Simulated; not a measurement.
# BNH2F (SMILES N[B]F): the energy, rung by rung

The species is BNH2F (5 atoms), meant as a doublet with charge 0. SMILES: `N[B]F`. The coordinates come from a PBE0-D4/def2-TZVP relaxation. This is one conformer, not always the lowest.

```
atom    x (Å)    y (Å)    z (Å)
   N  -0.3152   0.2846  -0.2983
   B   0.2568  -0.9047   0.1193
   F   1.1865  -0.9571   1.0606
   H  -1.0196   0.3220  -1.0120
   H  -0.0585   1.1817   0.0889
```

Quantity: the energy change with the N1–H4 bond stretched from 1.003 to 1.505 Å, in eV. The values are calculated.

| level | kind | program | value (eV) | less FCI/STO-3G | CPU time (all runs) |
| --- | --- | --- | --- | --- | --- |
| UHF/STO-3G | Hartree–Fock | unnamed code | 3.34 | +0.96 | 0.16 s |
| USVWN5/STO-3G | LDA | unnamed code | 2.40 | +0.02 | 1.5 s |
| U-r2SCAN/STO-3G | meta-GGA | unnamed code | 2.54 | +0.16 | 5.8 s |
| UPBE0/STO-3G | global hybrid | unnamed code | 2.67 | +0.29 | 2.8 s |
| UHSE06/STO-3G | range-separated hybrid | unnamed code | 2.66 | +0.28 | 3.5 s |
| UB2PLYP/STO-3G | double hybrid | unnamed code | 2.64 | +0.26 | 3.3 s |
| UMP2/STO-3G | perturbation theory | unnamed code | 3.00 | +0.62 | 0.17 s |
| UBCCD(T)/STO-3G | coupled cluster or CI | unnamed code | 2.39 | +0.01 | 0.53 s |
| UCCSDT/STO-3G | coupled cluster or CI | unnamed code | 2.39 | +0.01 | 1.8 s |
| FCI/STO-3G | exact in the basis | unnamed code | 2.38 | 0.00 | 1.9 min |

FCI/STO-3G is exact within its basis and frozen core, so for wave-function methods in that basis the difference is their error; functionals converge differently with the basis, so for them it is only a difference. The first shape isn't each level's own minimum. The values span 2.38 to 3.34 eV. Spin contamination of the reference (⟨S²⟩ at least 0.1 too high) touches UHF/STO-3G, UMP2/STO-3G, UBCCD(T)/STO-3G, UCCSDT/STO-3G. All rows use very small basis sets, so even the best lies far from the true value. Times are those of the runs behind each value, whatever else they computed, on shared processors: orders of magnitude only.

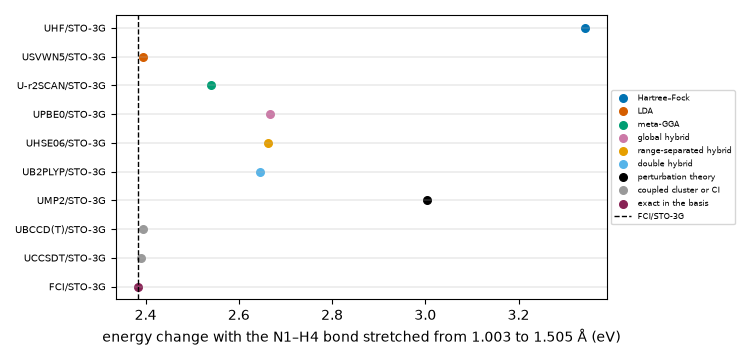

The values of the table, level by level.

Hardware used for the timed runs behind this: one thread of Arm Neoverse V2. The hosts were shared with other jobs. The program was a development build.
